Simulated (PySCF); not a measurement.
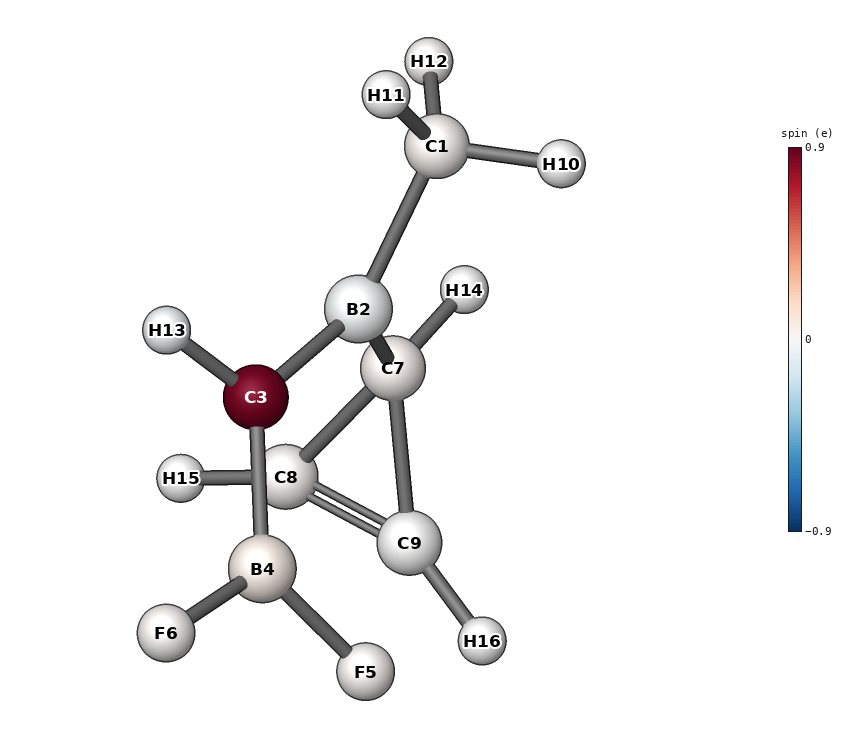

Atoms are coloured by their Mulliken spin populations. The species is neutral and a spin doublet. The computed structure is the end point of a GFN2-xTB optimisation. No frequency run is at hand to confirm it as a minimum. Method: UKS B3LYP, pcH-1 on B C F H, non-relativistic (PySCF 2.14.0).

List the Mulliken spin populations.

| atom | value (e) |
| --- | --- |
| C1 | 0.03 |
| B2 | −0.01 |
| C3 | 0.86 |
| B4 | 0.06 |
| F5 | 0.02 |
| F6 | 0.02 |
| C7 | 0.03 |
| C8 | 0.01 |
| C9 | 0.01 |
| H10 | 0.00 |
| H11 | 0.00 |
| H12 | 0.01 |
| H13 | −0.03 |
| H14 | 0.00 |
| H15 | 0.00 |
| H16 | 0.00 |

Mulliken values depend strongly on the basis set. The geometry is semi-empirical. Around B such bond lengths and angles can be off by a tenth of an ångström or more and by several degrees, and values that hang on the shape move with them.

Time and hardware: the PySCF run behind this (16 atoms in its input) took 2 min (wall time) on one thread of AMD EPYC, with a peak memory of 1.1 GiB. The host was shared with other jobs.
